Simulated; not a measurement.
A free Te atom; electrons: [Kr] 4d10 5s2 5p3.75 6p0.25 (5p: 3 up, 0.75 down, 6p: 0.25 up, 0 down). Computed with the in-house radial solver: scalar-relativistic Kohn-Sham, BLYP, spin-polarised, spherical densities, point nucleus.

```
Z 52
configuration [Kr] 4d10 5s2 5p3.75 6p0.25
relativity scalar-relativistic
functional b88,lyp
spin polarised
nucleus point
c 137.035999084
```

The run was one of a batch (task.json lists them), launched with:
```bash
python run_ks.py task.json out
```

Wanted: the screened charge −r V(r) of the Kohn-Sham potential of spin up.

Close to the nucleus it reaches 51.8, near the nuclear charge 52. It falls through 26, midway between the nuclear and the ionic charge, at r = 0.18 bohr, and stands at 0.13 at the end of the plot (r = 42 bohr); the net charge is 0. The exact potential would level off one unit above the net charge.

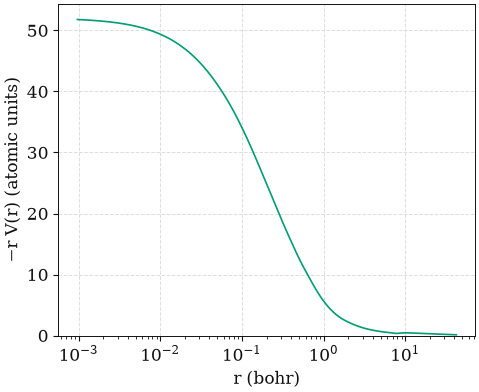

Run time: the run behind this took 0.37 s (wall time) on one thread (processor not recorded).
